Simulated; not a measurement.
**Molecular dynamics, with input and output: CH6AlN (part 1 of 4)**

CH6AlN, computed with RHF/def2-SVP.

It belongs to a series of runs on one base structure; here: dynamics from the start. Figures and captions count atoms from 1; the log counts them from 0 in places.

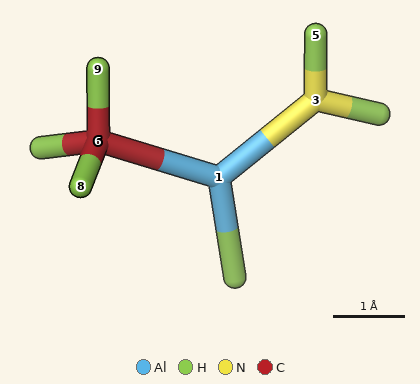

**Figure 1.** The starting structure (stick view, seen at a tilt; atoms are numbered from 1 in the order of the input). Sticks mark near contacts. Bond lengths as drawn: Al–C 1.97 Å, Al–H 1.58 Å, Al–N 1.77 Å, C–H 1.09 to 1.10 Å and H–N 1.00 Å.

**Input file**
```yaml
crystal:
  periodic: [false, false, false]
  atoms:
    - { symbol: Al, position_ang: [0.034778, -0.137581, -0.047508] }
    - { symbol: H, position_ang: [0.102424, -0.444667, 1.503867] }
    - { symbol: "N", position_ang: [1.57863, 0.000801, -0.905133] }
    - { symbol: H, position_ang: [2.480637, -0.099618, -0.479823] }
    - { symbol: H, position_ang: [1.689295, 0.190361, -1.883069] }
    - { symbol: C, position_ang: [-1.672838, 0.087841, -0.99682] }
    - { symbol: H, position_ang: [-2.31862, -0.786369, -0.861741] }
    - { symbol: H, position_ang: [-2.228196, 0.946309, -0.603437] }
    - { symbol: H, position_ang: [-1.54671, 0.242923, -2.072035] }
basis:
  gaussian: { orbitals: def2-SVP }
hamiltonian:
  xc: hf
md:
  timestep: 0.5
  n_steps: 250
  ensemble: nve_milne
  temperature: 700.0
  initial_velocities: maxwell_boltzmann
  seed: 840273
```

Run as:
```bash
dft run input.yaml --threads 1 --pin off --max-ram 2048MiB --backend cpu --events-out ev --progress --plain --runs-dir out
```

**The program's output**
```
Engine: dft, aarch64-unknown-linux-gnu
Functional definition: HF
  exchange = exact_x
  correlation = 0
817 factors; integrals over basis functions are off by at most 5.6e-4 eV
mean field evaluation 1: about -9183.6915 eV, gradient 3.8e1 eV
mean field evaluation 2: about -9183.6932 eV, gradient 3.8e1 eV
mean field evaluation 4: about -9187.0322 eV, gradient 2.7e0 eV
mean field evaluation 8: about -9187.0624 eV, gradient 3.0e-2 eV
mean field -9187.06245198 eV, -337.6183178957 hartree, gradient 1.6e-5 eV, S^2 0.000000; 0 other end points of the search recorded, 0 dependent functions left out
the calculation of the forces begins
reference -9187.06245198 eV, -337.6183178957 hartree; 16, 16 occupied and 60, 60 virtual orbitals, 817 factors
md step     0: t =     0.00 fs  T =   700.0 K  F+E_penalty+E_count = -9187.06245198 eV  E_kin = 0.633374 eV  conserved = -9186.42907799 eV  (24 SCF iters)
these checks for a lower state are left out or cut short: starts, cluster_reference, orbital_swaps, neighbouring_geometries, increment
817 factors; integrals over basis functions are off by at most 5.8e-4 eV
mean field -9187.02778990 eV, -337.6170440878 hartree, gradient 2.4e-5 eV, S^2 0.000000; 0 other end points of the search recorded, 0 dependent functions left out
the calculation of the forces begins
reference -9187.02778990 eV, -337.6170440878 hartree; 16, 16 occupied and 60, 60 virtual orbitals, 817 factors
md step     1: t =     0.50 fs  T =   662.6 K  F+E_penalty+E_count = -9187.02778990 eV  E_kin = 0.599572 eV  conserved = -9186.42821760 eV  (21 SCF iters)
[... from here on the SCF iterations and repeated set-up lines of each step are left out, up to the last step ...]
md step     2: t =     1.00 fs  T =   564.4 K  F+E_penalty+E_count = -9186.93968688 eV  E_kin = 0.510680 eV  conserved = -9186.42900698 eV  (21 SCF iters)
md step     3: t =     1.50 fs  T =   446.0 K  F+E_penalty+E_count = -9186.83295265 eV  E_kin = 0.403574 eV  conserved = -9186.42937886 eV  (22 SCF iters)
md step     4: t =     2.00 fs  T =   352.5 K  F+E_penalty+E_count = -9186.74819937 eV  E_kin = 0.318988 eV  conserved = -9186.42921089 eV  (22 SCF iters)
md step     5: t =     2.50 fs  T =   313.6 K  F+E_penalty+E_count = -9186.71295580 eV  E_kin = 0.283755 eV  conserved = -9186.42920093 eV  (23 SCF iters)
md step     6: t =     3.00 fs  T =   331.5 K  F+E_penalty+E_count = -9186.72900222 eV  E_kin = 0.299927 eV  conserved = -9186.42907545 eV  (23 SCF iters)
md step     7: t =     3.50 fs  T =   382.0 K  F+E_penalty+E_count = -9186.77487357 eV  E_kin = 0.345624 eV  conserved = -9186.42924957 eV  (23 SCF iters)
md step     8: t =     4.00 fs  T =   433.3 K  F+E_penalty+E_count = -9186.82133830 eV  E_kin = 0.392085 eV  conserved = -9186.42925341 eV  (22 SCF iters)
md step     9: t =     4.50 fs  T =   460.2 K  F+E_penalty+E_count = -9186.84523837 eV  E_kin = 0.416407 eV  conserved = -9186.42883111 eV  (22 SCF iters)
md step    10: t =     5.00 fs  T =   450.4 K  F+E_penalty+E_count = -9186.83672351 eV  E_kin = 0.407510 eV  conserved = -9186.42921312 eV  (21 SCF iters)
md step    11: t =     5.50 fs  T =   409.2 K  F+E_penalty+E_count = -9186.79954124 eV  E_kin = 0.370286 eV  conserved = -9186.42925519 eV  (21 SCF iters)
md step    12: t =     6.00 fs  T =   351.8 K  F+E_penalty+E_count = -9186.74728184 eV  E_kin = 0.318288 eV  conserved = -9186.42899364 eV  (21 SCF iters)
md step    13: t =     6.50 fs  T =   297.6 K  F+E_penalty+E_count = -9186.69844281 eV  E_kin = 0.269266 eV  conserved = -9186.42917671 eV  (21 SCF iters)
md step    14: t =     7.00 fs  T =   265.8 K  F+E_penalty+E_count = -9186.66969255 eV  E_kin = 0.240486 eV  conserved = -9186.42920606 eV  (22 SCF iters)
md step    15: t =     7.50 fs  T =   267.0 K  F+E_penalty+E_count = -9186.67089087 eV  E_kin = 0.241604 eV  conserved = -9186.42928693 eV  (21 SCF iters)
md step    16: t =     8.00 fs  T =   301.6 K  F+E_penalty+E_count = -9186.70199878 eV  E_kin = 0.272909 eV  conserved = -9186.42908959 eV  (21 SCF iters)
md step    17: t =     8.50 fs  T =   356.3 K  F+E_penalty+E_count = -9186.75150744 eV  E_kin = 0.322407 eV  conserved = -9186.42910008 eV  (21 SCF iters)
md step    18: t =     9.00 fs  T =   410.2 K  F+E_penalty+E_count = -9186.80062118 eV  E_kin = 0.371201 eV  conserved = -9186.42942035 eV  (21 SCF iters)
md step    19: t =     9.50 fs  T =   445.5 K  F+E_penalty+E_count = -9186.83215769 eV  E_kin = 0.403121 eV  conserved = -9186.42903640 eV  (21 SCF iters)
md step    20: t =    10.00 fs  T =   453.7 K  F+E_penalty+E_count = -9186.83958025 eV  E_kin = 0.410511 eV  conserved = -9186.42906894 eV  (21 SCF iters)
md step    21: t =    10.50 fs  T =   441.0 K  F+E_penalty+E_count = -9186.82833238 eV  E_kin = 0.398997 eV  conserved = -9186.42933541 eV  (21 SCF iters)
md step    22: t =    11.00 fs  T =   418.1 K  F+E_penalty+E_count = -9186.80750498 eV  E_kin = 0.378340 eV  conserved = -9186.42916477 eV  (25 SCF iters)
md step    23: t =    11.50 fs  T =   390.6 K  F+E_penalty+E_count = -9186.78252445 eV  E_kin = 0.353380 eV  conserved = -9186.42914412 eV  (22 SCF iters)
md step    24: t =    12.00 fs  T =   359.8 K  F+E_penalty+E_count = -9186.75467554 eV  E_kin = 0.325588 eV  conserved = -9186.42908705 eV  (22 SCF iters)
md step    25: t =    12.50 fs  T =   327.7 K  F+E_penalty+E_count = -9186.72578126 eV  E_kin = 0.296515 eV  conserved = -9186.42926653 eV  (22 SCF iters)
md step    26: t =    13.00 fs  T =   300.0 K  F+E_penalty+E_count = -9186.70057780 eV  E_kin = 0.271403 eV  conserved = -9186.42917505 eV  (22 SCF iters)
md step    27: t =    13.50 fs  T =   281.4 K  F+E_penalty+E_count = -9186.68357793 eV  E_kin = 0.254634 eV  conserved = -9186.42894401 eV  (22 SCF iters)
md step    28: t =    14.00 fs  T =   274.0 K  F+E_penalty+E_count = -9186.67715584 eV  E_kin = 0.247879 eV  conserved = -9186.42927660 eV  (22 SCF iters)
md step    29: t =    14.50 fs  T =   280.0 K  F+E_penalty+E_count = -9186.68253190 eV  E_kin = 0.253342 eV  conserved = -9186.42919030 eV  (22 SCF iters)
md step    30: t =    15.00 fs  T =   300.2 K  F+E_penalty+E_count = -9186.70063712 eV  E_kin = 0.271634 eV  conserved = -9186.42900360 eV  (22 SCF iters)
md step    31: t =    15.50 fs  T =   332.5 K  F+E_penalty+E_count = -9186.72999499 eV  E_kin = 0.300839 eV  conserved = -9186.42915588 eV  (21 SCF iters)
md step    32: t =    16.00 fs  T =   368.4 K  F+E_penalty+E_count = -9186.76253050 eV  E_kin = 0.333363 eV  conserved = -9186.42916787 eV  (21 SCF iters)
md step    33: t =    16.50 fs  T =   392.3 K  F+E_penalty+E_count = -9186.78413830 eV  E_kin = 0.354963 eV  conserved = -9186.42917571 eV  (21 SCF iters)
md step    34: t =    17.00 fs  T =   389.3 K  F+E_penalty+E_count = -9186.78123636 eV  E_kin = 0.352222 eV  conserved = -9186.42901398 eV  (21 SCF iters)
md step    35: t =    17.50 fs  T =   354.6 K  F+E_penalty+E_count = -9186.75003664 eV  E_kin = 0.320889 eV  conserved = -9186.42914716 eV  (21 SCF iters)
md step    36: t =    18.00 fs  T =   303.0 K  F+E_penalty+E_count = -9186.70350593 eV  E_kin = 0.274178 eV  conserved = -9186.42932821 eV  (21 SCF iters)
md step    37: t =    18.50 fs  T =   264.6 K  F+E_penalty+E_count = -9186.66851966 eV  E_kin = 0.239439 eV  conserved = -9186.42908052 eV  (21 SCF iters)
md step    38: t =    19.00 fs  T =   268.9 K  F+E_penalty+E_count = -9186.67246991 eV  E_kin = 0.243261 eV  conserved = -9186.42920862 eV  (22 SCF iters)
md step    39: t =    19.50 fs  T =   327.2 K  F+E_penalty+E_count = -9186.72541605 eV  E_kin = 0.296102 eV  conserved = -9186.42931434 eV  (22 SCF iters)
md step    40: t =    20.00 fs  T =   421.8 K  F+E_penalty+E_count = -9186.81086599 eV  E_kin = 0.381672 eV  conserved = -9186.42919404 eV  (21 SCF iters)
md step    41: t =    20.50 fs  T =   513.7 K  F+E_penalty+E_count = -9186.89392676 eV  E_kin = 0.464817 eV  conserved = -9186.42910933 eV  (21 SCF iters)
md step    42: t =    21.00 fs  T =   564.3 K  F+E_penalty+E_count = -9186.93972849 eV  E_kin = 0.510634 eV  conserved = -9186.42909435 eV  (21 SCF iters)
md step    43: t =    21.50 fs  T =   553.7 K  F+E_penalty+E_count = -9186.93017924 eV  E_kin = 0.500990 eV  conserved = -9186.42918914 eV  (21 SCF iters)
md step    44: t =    22.00 fs  T =   487.4 K  F+E_penalty+E_count = -9186.87012832 eV  E_kin = 0.441042 eV  conserved = -9186.42908602 eV  (22 SCF iters)
md step    45: t =    22.50 fs  T =   391.4 K  F+E_penalty+E_count = -9186.78326387 eV  E_kin = 0.354161 eV  conserved = -9186.42910319 eV  (22 SCF iters)
md step    46: t =    23.00 fs  T =   301.4 K  F+E_penalty+E_count = -9186.70189788 eV  E_kin = 0.272674 eV  conserved = -9186.42922415 eV  (25 SCF iters)
md step    47: t =    23.50 fs  T =   248.5 K  F+E_penalty+E_count = -9186.65405434 eV  E_kin = 0.224879 eV  conserved = -9186.42917572 eV  (22 SCF iters)
md step    48: t =    24.00 fs  T =   247.2 K  F+E_penalty+E_count = -9186.65279171 eV  E_kin = 0.223641 eV  conserved = -9186.42915119 eV  (23 SCF iters)
md step    49: t =    24.50 fs  T =   290.2 K  F+E_penalty+E_count = -9186.69173540 eV  E_kin = 0.262613 eV  conserved = -9186.42912193 eV  (22 SCF iters)
md step    50: t =    25.00 fs  T =   353.2 K  F+E_penalty+E_count = -9186.74877391 eV  E_kin = 0.319598 eV  conserved = -9186.42917601 eV  (22 SCF iters)
md step    51: t =    25.50 fs  T =   405.4 K  F+E_penalty+E_count = -9186.79596999 eV  E_kin = 0.366821 eV  conserved = -9186.42914919 eV  (22 SCF iters)
md step    52: t =    26.00 fs  T =   421.2 K  F+E_penalty+E_count = -9186.81006957 eV  E_kin = 0.381074 eV  conserved = -9186.42899583 eV  (21 SCF iters)
md step    53: t =    26.50 fs  T =   388.4 K  F+E_penalty+E_count = -9186.78064692 eV  E_kin = 0.351467 eV  conserved = -9186.42917971 eV  (22 SCF iters)
md step    54: t =    27.00 fs  T =   315.2 K  F+E_penalty+E_count = -9186.71439527 eV  E_kin = 0.285190 eV  conserved = -9186.42920554 eV  (22 SCF iters)
md step    55: t =    27.50 fs  T =   226.0 K  F+E_penalty+E_count = -9186.63364685 eV  E_kin = 0.204529 eV  conserved = -9186.42911813 eV  (21 SCF iters)
md step    56: t =    28.00 fs  T =   153.8 K  F+E_penalty+E_count = -9186.56840805 eV  E_kin = 0.139187 eV  conserved = -9186.42922096 eV  (22 SCF iters)
md step    57: t =    28.50 fs  T =   125.9 K  F+E_penalty+E_count = -9186.54309497 eV  E_kin = 0.113876 eV  conserved = -9186.42921877 eV  (22 SCF iters)
md step    58: t =    29.00 fs  T =   151.3 K  F+E_penalty+E_count = -9186.56621182 eV  E_kin = 0.136915 eV  conserved = -9186.42929699 eV  (22 SCF iters)
md step    59: t =    29.50 fs  T =   219.7 K  F+E_penalty+E_count = -9186.62794014 eV  E_kin = 0.198809 eV  conserved = -9186.42913144 eV  (22 SCF iters)
md step    60: t =    30.00 fs  T =   304.7 K  F+E_penalty+E_count = -9186.70480565 eV  E_kin = 0.275686 eV  conserved = -9186.42912004 eV  (21 SCF iters)
md step    61: t =    30.50 fs  T =   376.0 K  F+E_penalty+E_count = -9186.76944831 eV  E_kin = 0.340215 eV  conserved = -9186.42923362 eV  (21 SCF iters)
md step    62: t =    31.00 fs  T =   410.8 K  F+E_penalty+E_count = -9186.80077145 eV  E_kin = 0.371710 eV  conserved = -9186.42906116 eV  (21 SCF iters)
md step    63: t =    31.50 fs  T =   401.0 K  F+E_penalty+E_count = -9186.79192176 eV  E_kin = 0.362791 eV  conserved = -9186.42913072 eV  (21 SCF iters)
md step    64: t =    32.00 fs  T =   357.0 K  F+E_penalty+E_count = -9186.75211550 eV  E_kin = 0.322992 eV  conserved = -9186.42912332 eV  (21 SCF iters)
md step    65: t =    32.50 fs  T =   301.0 K  F+E_penalty+E_count = -9186.70148506 eV  E_kin = 0.272321 eV  conserved = -9186.42916391 eV  (21 SCF iters)
md step    66: t =    33.00 fs  T =   257.4 K  F+E_penalty+E_count = -9186.66210779 eV  E_kin = 0.232885 eV  conserved = -9186.42922280 eV  (22 SCF iters)
md step    67: t =    33.50 fs  T =   241.8 K  F+E_penalty+E_count = -9186.64784177 eV  E_kin = 0.218780 eV  conserved = -9186.42906186 eV  (22 SCF iters)
md step    68: t =    34.00 fs  T =   253.5 K  F+E_penalty+E_count = -9186.65862282 eV  E_kin = 0.229385 eV  conserved = -9186.42923805 eV  (23 SCF iters)
md step    69: t =    34.50 fs  T =   279.2 K  F+E_penalty+E_count = -9186.68181453 eV  E_kin = 0.252635 eV  conserved = -9186.42917906 eV  (25 SCF iters)
md step    70: t =    35.00 fs  T =   299.3 K  F+E_penalty+E_count = -9186.69987771 eV  E_kin = 0.270852 eV  conserved = -9186.42902548 eV  (22 SCF iters)
md step    71: t =    35.50 fs  T =   300.9 K  F+E_penalty+E_count = -9186.70142198 eV  E_kin = 0.272216 eV  conserved = -9186.42920575 eV  (22 SCF iters)
md step    72: t =    36.00 fs  T =   286.0 K  F+E_penalty+E_count = -9186.68788585 eV  E_kin = 0.258757 eV  conserved = -9186.42912873 eV  (22 SCF iters)
md step    73: t =    36.50 fs  T =   267.7 K  F+E_penalty+E_count = -9186.67144282 eV  E_kin = 0.242255 eV  conserved = -9186.42918815 eV  (21 SCF iters)
md step    74: t =    37.00 fs  T =   260.3 K  F+E_penalty+E_count = -9186.66471163 eV  E_kin = 0.235559 eV  conserved = -9186.42915250 eV  (21 SCF iters)
md step    75: t =    37.50 fs  T =   265.6 K  F+E_penalty+E_count = -9186.66943066 eV  E_kin = 0.240331 eV  conserved = -9186.42909979 eV  (21 SCF iters)
md step    76: t =    38.00 fs  T =   272.8 K  F+E_penalty+E_count = -9186.67615397 eV  E_kin = 0.246825 eV  conserved = -9186.42932880 eV  (22 SCF iters)
md step    77: t =    38.50 fs  T =   270.9 K  F+E_penalty+E_count = -9186.67416743 eV  E_kin = 0.245141 eV  conserved = -9186.42902638 eV  (21 SCF iters)
md step    78: t =    39.00 fs  T =   257.7 K  F+E_penalty+E_count = -9186.66227246 eV  E_kin = 0.233196 eV  conserved = -9186.42907623 eV  (21 SCF iters)
md step    79: t =    39.50 fs  T =   245.5 K  F+E_penalty+E_count = -9186.65146297 eV  E_kin = 0.222154 eV  conserved = -9186.42930915 eV  (21 SCF iters)
md step    80: t =    40.00 fs  T =   252.0 K  F+E_penalty+E_count = -9186.65711580 eV  E_kin = 0.228012 eV  conserved = -9186.42910409 eV  (21 SCF iters)
md step    81: t =    40.50 fs  T =   287.1 K  F+E_penalty+E_count = -9186.68894215 eV  E_kin = 0.259769 eV  conserved = -9186.42917352 eV  (21 SCF iters)
md step    82: t =    41.00 fs  T =   348.4 K  F+E_penalty+E_count = -9186.74437548 eV  E_kin = 0.315239 eV  conserved = -9186.42913663 eV  (21 SCF iters)
md step    83: t =    41.50 fs  T =   419.5 K  F+E_penalty+E_count = -9186.80873351 eV  E_kin = 0.379528 eV  conserved = -9186.42920593 eV  (21 SCF iters)
md step    84: t =    42.00 fs  T =   478.1 K  F+E_penalty+E_count = -9186.86179173 eV  E_kin = 0.432616 eV  conserved = -9186.42917606 eV  (21 SCF iters)
md step    85: t =    42.50 fs  T =   504.7 K  F+E_penalty+E_count = -9186.88560561 eV  E_kin = 0.456676 eV  conserved = -9186.42892926 eV  (21 SCF iters)
md step    86: t =    43.00 fs  T =   489.2 K  F+E_penalty+E_count = -9186.87196868 eV  E_kin = 0.442677 eV  conserved = -9186.42929215 eV  (22 SCF iters)
md step    87: t =    43.50 fs  T =   438.3 K  F+E_penalty+E_count = -9186.82574589 eV  E_kin = 0.396560 eV  conserved = -9186.42918552 eV  (22 SCF iters)
md step    88: t =    44.00 fs  T =   368.3 K  F+E_penalty+E_count = -9186.76225056 eV  E_kin = 0.333272 eV  conserved = -9186.42897820 eV  (22 SCF iters)
md step    89: t =    44.50 fs  T =   301.7 K  F+E_penalty+E_count = -9186.70225548 eV  E_kin = 0.272952 eV  conserved = -9186.42930339 eV  (22 SCF iters)
md step    90: t =    45.00 fs  T =   260.9 K  F+E_penalty+E_count = -9186.66525744 eV  E_kin = 0.236066 eV  conserved = -9186.42919118 eV  (23 SCF iters)
md step    91: t =    45.50 fs  T =   258.5 K  F+E_penalty+E_count = -9186.66309967 eV  E_kin = 0.233871 eV  conserved = -9186.42922819 eV  (22 SCF iters)
md step    92: t =    46.00 fs  T =   292.7 K  F+E_penalty+E_count = -9186.69395343 eV  E_kin = 0.264842 eV  conserved = -9186.42911118 eV  (21 SCF iters)
md step    93: t =    46.50 fs  T =   343.7 K  F+E_penalty+E_count = -9186.74005595 eV  E_kin = 0.310950 eV  conserved = -9186.42910563 eV  (25 SCF iters)
md step    94: t =    47.00 fs  T =   382.9 K  F+E_penalty+E_count = -9186.77579831 eV  E_kin = 0.346452 eV  conserved = -9186.42934625 eV  (22 SCF iters)
md step    95: t =    47.50 fs  T =   387.7 K  F+E_penalty+E_count = -9186.77972987 eV  E_kin = 0.350813 eV  conserved = -9186.42891735 eV  (21 SCF iters)
md step    96: t =    48.00 fs  T =   348.1 K  F+E_penalty+E_count = -9186.74400782 eV  E_kin = 0.314950 eV  conserved = -9186.42905825 eV  (22 SCF iters)
md step    97: t =    48.50 fs  T =   274.8 K  F+E_penalty+E_count = -9186.67792667 eV  E_kin = 0.248609 eV  conserved = -9186.42931736 eV  (22 SCF iters)
md step    98: t =    49.00 fs  T =   194.3 K  F+E_penalty+E_count = -9186.60486386 eV  E_kin = 0.175806 eV  conserved = -9186.42905753 eV  (22 SCF iters)
md step    99: t =    49.50 fs  T =   139.0 K  F+E_penalty+E_count = -9186.55489427 eV  E_kin = 0.125750 eV  conserved = -9186.42914384 eV  (22 SCF iters)
md step   100: t =    50.00 fs  T =   135.8 K  F+E_penalty+E_count = -9186.55210105 eV  E_kin = 0.122910 eV  conserved = -9186.42919132 eV  (22 SCF iters)
md step   101: t =    50.50 fs  T =   191.3 K  F+E_penalty+E_count = -9186.60234548 eV  E_kin = 0.173057 eV  conserved = -9186.42928897 eV  (22 SCF iters)
md step   102: t =    51.00 fs  T =   287.3 K  F+E_penalty+E_count = -9186.68913841 eV  E_kin = 0.259992 eV  conserved = -9186.42914623 eV  (21 SCF iters)
md step   103: t =    51.50 fs  T =   387.2 K  F+E_penalty+E_count = -9186.77932155 eV  E_kin = 0.350366 eV  conserved = -9186.42895539 eV  (21 SCF iters)
md step   104: t =    52.00 fs  T =   451.1 K  F+E_penalty+E_count = -9186.83750455 eV  E_kin = 0.408146 eV  conserved = -9186.42935815 eV  (21 SCF iters)
md step   105: t =    52.50 fs  T =   455.7 K  F+E_penalty+E_count = -9186.84139681 eV  E_kin = 0.412286 eV  conserved = -9186.42911089 eV  (21 SCF iters)
md step   106: t =    53.00 fs  T =   400.8 K  F+E_penalty+E_count = -9186.79159637 eV  E_kin = 0.362657 eV  conserved = -9186.42893897 eV  (21 SCF iters)
md step   107: t =    53.50 fs  T =   313.8 K  F+E_penalty+E_count = -9186.71326381 eV  E_kin = 0.283902 eV  conserved = -9186.42936165 eV  (21 SCF iters)
md step   108: t =    54.00 fs  T =   238.5 K  F+E_penalty+E_count = -9186.64506786 eV  E_kin = 0.215826 eV  conserved = -9186.42924174 eV  (22 SCF iters)
md step   109: t =    54.50 fs  T =   210.2 K  F+E_penalty+E_count = -9186.61942390 eV  E_kin = 0.190199 eV  conserved = -9186.42922492 eV  (22 SCF iters)
md step   110: t =    55.00 fs  T =   237.9 K  F+E_penalty+E_count = -9186.64442104 eV  E_kin = 0.215295 eV  conserved = -9186.42912629 eV  (22 SCF iters)
md step   111: t =    55.50 fs  T =   300.0 K  F+E_penalty+E_count = -9186.70066650 eV  E_kin = 0.271455 eV  conserved = -9186.42921119 eV  (23 SCF iters)
md step   112: t =    56.00 fs  T =   361.9 K  F+E_penalty+E_count = -9186.75677161 eV  E_kin = 0.327458 eV  conserved = -9186.42931348 eV  (22 SCF iters)
md step   113: t =    56.50 fs  T =   396.7 K  F+E_penalty+E_count = -9186.78777816 eV  E_kin = 0.358924 eV  conserved = -9186.42885420 eV  (22 SCF iters)
md step   114: t =    57.00 fs  T =   393.9 K  F+E_penalty+E_count = -9186.78557054 eV  E_kin = 0.356444 eV  conserved = -9186.42912618 eV  (22 SCF iters)
md step   115: t =    57.50 fs  T =   363.7 K  F+E_penalty+E_count = -9186.75839252 eV  E_kin = 0.329088 eV  conserved = -9186.42930444 eV  (22 SCF iters)
md step   116: t =    58.00 fs  T =   324.6 K  F+E_penalty+E_count = -9186.72267174 eV  E_kin = 0.293684 eV  conserved = -9186.42898739 eV  (21 SCF iters)
md step   117: t =    58.50 fs  T =   292.7 K  F+E_penalty+E_count = -9186.69396867 eV  E_kin = 0.264852 eV  conserved = -9186.42911697 eV  (24 SCF iters)
md step   118: t =    59.00 fs  T =   277.5 K  F+E_penalty+E_count = -9186.68031520 eV  E_kin = 0.251131 eV  conserved = -9186.42918380 eV  (22 SCF iters)
md step   119: t =    59.50 fs  T =   279.6 K  F+E_penalty+E_count = -9186.68220411 eV  E_kin = 0.252988 eV  conserved = -9186.42921592 eV  (21 SCF iters)
md step   120: t =    60.00 fs  T =   296.3 K  F+E_penalty+E_count = -9186.69718350 eV  E_kin = 0.268104 eV  conserved = -9186.42907995 eV  (22 SCF iters)
```

The run behind this (9 atoms in its input) took 3.7 min (wall time) on one thread of Arm Neoverse V1, with a peak memory of 0.12 GiB. The host was shared with other jobs. The program was a development build.
